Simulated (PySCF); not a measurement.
NMR shielding calculation, with input and output: C6H2N4

The run: NMR shielding calculation of C6H2N4, SMILES N#Cc1ccnc(C#N)n1. Method and program: GIAO LDA/6-31G* NMR shielding, non-relativistic, IEF-PCM benzene (PySCF 2.14.0).

The geometry comes from this level: GFN2-xTB. It belongs to a series of runs on one base structure; here: solvent benzene; LDA/6-31G*. Figures and captions count atoms from 1; the log counts them from 0 in places.

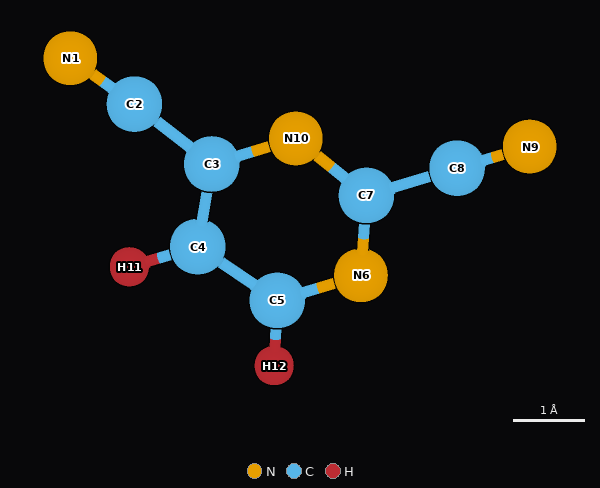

Fig. 1: The structure (ball-and-stick view, seen at an oblique angle; atoms are numbered from 1 in the order of the input).

The input
```
{"job": {"kind": "nmr", "xc": "LDA", "basis": "6-31G*", "solvent": "benzene", "pop": true}, "charge": 0, "multiplicity": 1}
N     -3.175565     1.621832    -0.715988
C     -2.181699     1.103532    -0.488345
C     -0.974389     0.406073    -0.189650
C     -1.022292    -0.917462     0.258658
C      0.204577    -1.513182     0.523850
N      1.347440    -0.873357     0.363806
C      1.279818     0.382827    -0.067343
C      2.518332     1.076245    -0.241932
N      3.509692     1.628301    -0.380736
N      0.173549     1.054248    -0.351600
H     -1.957855    -1.436285     0.387237
H      0.279590    -2.533457     0.876015
```

The first line tells a small driver script what to run in PySCF; the rest is the geometry in Å.

Run on 1 CPU thread, shared host.

Run as:
```bash
OMP_NUM_THREADS=1 python <driver script> task.json out
```

Log
```
coarse grid: 12008 points
cycle   1  E = -444.9495059839  dE =  1.768e+00  |g| = 5.879e-01  |ddm| = 4.766e+00
cycle   2  E = -444.4647179466  dE =  4.848e-01  |g| = 1.551e+00  |ddm| = 2.322e+00
cycle   3  E = -445.0131676843  dE = -5.484e-01  |g| = 2.937e-01  |ddm| = 1.707e+00
cycle   4  E = -445.0307102729  dE = -1.754e-02  |g| = 1.186e-01  |ddm| = 3.241e-01
cycle   5  E = -445.0339075851  dE = -3.197e-03  |g| = 2.251e-02  |ddm| = 1.236e-01
cycle   6  E = -445.0340246678  dE = -1.171e-04  |g| = 7.469e-03  |ddm| = 2.659e-02
cycle   7  E = -445.0340366242  dE = -1.196e-05  |g| = 3.180e-03  |ddm| = 1.032e-02
cycle   8  E = -445.0340393327  dE = -2.709e-06  |g| = 9.021e-04  |ddm| = 4.093e-03
final grid: 121960 points
cycle   9  E = -444.9464207077  dE = -2.970e-05  |g| = 3.077e-03  |ddm| = 4.088e-02
cycle  10  E = -444.9464139974  dE =  6.710e-06  |g| = 6.232e-03  |ddm| = 8.673e-03
cycle  11  E = -444.9464222267  dE = -8.229e-06  |g| = 1.735e-03  |ddm| = 6.243e-03
cycle  12  E = -444.9464228120  dE = -5.853e-07  |g| = 7.438e-04  |ddm| = 1.963e-03
cycle  13  E = -444.9464229305  dE = -1.186e-07  |g| = 1.457e-04  |ddm| = 6.871e-04
cycle  14  E = -444.9464229338  dE = -3.308e-09  |g| = 8.355e-05  |ddm| = 2.003e-04
cycle  15  E = -444.9464229358  dE = -1.988e-09  |g| = 1.270e-05  |ddm| = 9.876e-05
cycle  16  E = -444.9464229358  dE = -8.868e-12  |g| = 1.042e-05  |ddm| = 1.775e-05
```

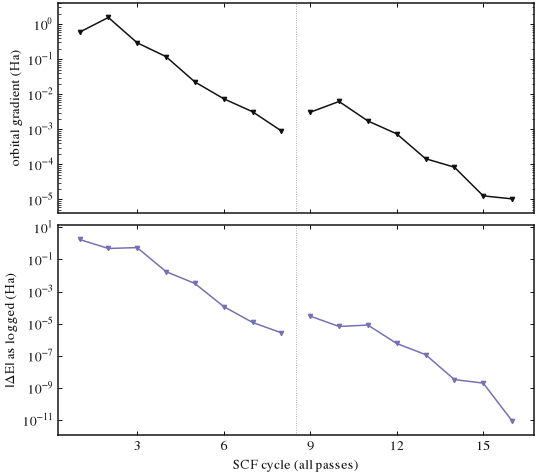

Fig. 2: Convergence of the self-consistent field: orbital gradient and size of the energy change against the SCF cycle. The dotted line marks the change from a coarse to the final integration grid. The first 8 cycles use a coarse grid, the final grid takes over at cycle 9, and the field converges after 16 cycles in all.

```
converged SCF energy = -444.9464229358

GIAO shielding tensors (ppm)
atom      isotropic    diamagn.    paramagn.     s11        s22        s33       span
  0 N      -16.332     346.206    -362.538   -160.890   -136.326    248.220    409.110
  1 C       85.924     259.236    -173.312    -15.267     -8.111    281.149    296.416
  2 C       56.413     255.534    -199.121    -41.128     60.142    150.227    191.356
  3 C       67.514     259.081    -191.568    -31.369     50.950    182.961    214.329
  4 C       39.998     255.894    -215.896    -59.344     17.161    162.177    221.521
  5 N      -48.247     327.858    -376.106   -331.951   -117.007    304.216    636.167
  6 C       52.987     257.950    -204.963    -34.880     67.375    126.467    161.347
  7 C       86.363     259.042    -172.679    -15.025     -5.891    280.004    295.028
  8 N       -2.978     345.968    -348.946   -156.426   -123.044    270.537    426.962
  9 N      -36.605     329.060    -365.664   -308.380   -106.879    305.445    613.825
 10 H       24.209      28.071      -3.862     21.792     22.215     28.620      6.827
 11 H       22.658      26.942      -4.285     19.173     22.085     26.715      7.542
```

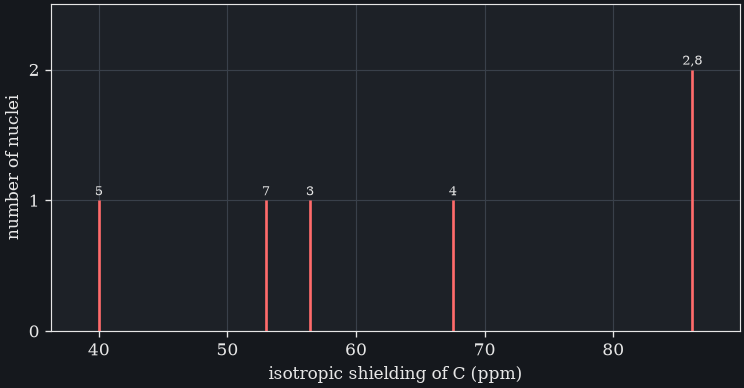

Fig. 3: Isotropic shieldings of the carbon nuclei in this fixed geometry, labelled by atom number; shielding grows to the right, so chemical shift grows to the left. The least shielded is C5 (40.0 ppm), the most shielded C8 (86.4 ppm).

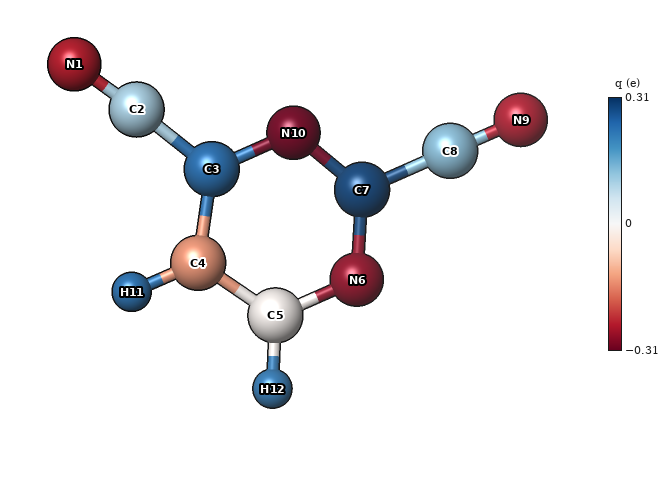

Fig. 4: Mulliken charges, as the colour of each atom (ball-and-stick view, seen on its broad side; atoms are numbered from 1 in the order of the input; Mulliken charges depend strongly on the basis). By element: N −0.30 to −0.24, C −0.14 to +0.29 and H +0.22 to +0.23 e.

Key numbers

| quantity | value |
| --- | --- |
| outcome | converged |
| total energy | −444.946423 hartree |
| HOMO | −6.88 eV |
| LUMO | −3.83 eV |
| dipole moment | 5.90 D |
| isotropic shielding, N | −48.2 to −3.0 ppm |
| isotropic shielding, C | 40.0 to 86.4 ppm |
| isotropic shielding, H | 22.7 to 24.2 ppm |
| wall time | 11 s |
| peak memory | 0.76 GiB |

Remarks

Settings chosen away from the usual ones: solvent benzene; LDA/6-31G*.

Hardware: one thread of Arm Neoverse V1. The machine was shared with other jobs.
